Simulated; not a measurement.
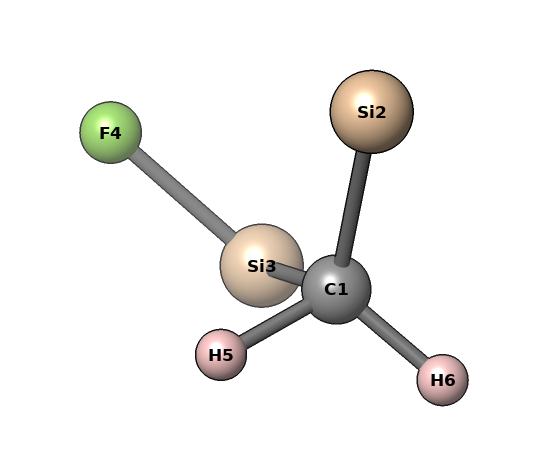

Si3 lies behind C1. The molecule seen a little off the C1–Si3 bond, C1 in front. Depth is shown by fading: the farther an atom, the more it takes the colour of the background. State: charge +1, singlet. The computed structure is the end point of a PBE-D4/def2-SVP optimisation. No frequency run is at hand to confirm it as a minimum.

### What is the torsion angle Si2–C1–Si3–F4? The sign is positive where the front bond must turn clockwise to cover the back bond.

−48°, synclinal (gauche).

The calculation behind this (6 atoms in its input) took 20 s of wall time on 2 threads of Arm Neoverse V2. The host was shared, so the time is rough. The program was a development build.
